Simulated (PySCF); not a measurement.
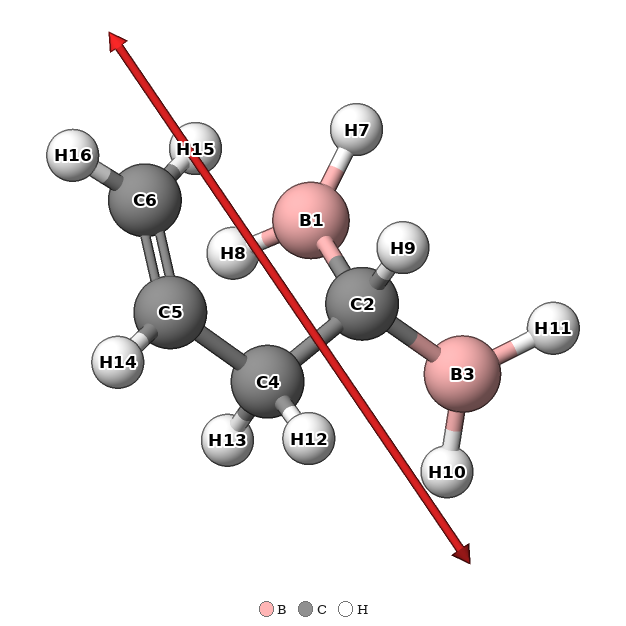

The double arrow shows the direction of the transition dipole to excited singlet state 7 (its length means nothing). The geometry was computed by an optimisation with GFN2-xTB. No frequency run is at hand to confirm it as a minimum. Level of theory: TDDFT CAM-B3LYP/def2-SVPD, vertical, gas phase, core orbitals frozen in the response (PySCF 2.14.0).

### Give its energy, strength and character.

7.32 eV (169 nm), oscillator strength 0.080, of mixed character, with the largest part HOMO−1 → LUMO+1 (weight 0.37); transition dipole 1.69 D.

The geometry is semi-empirical. Around B such bond lengths and angles can be off by a tenth of an ångström or more and by several degrees, and values that hang on the shape move with them.

A run of the TDDFT CAM-B3LYP/def2-SVPD calculation behind this (16 atoms in its input) took 20 s (wall time) on one thread of AMD EPYC 9R45, with a peak memory of 0.91 GiB. The host was shared with other jobs.
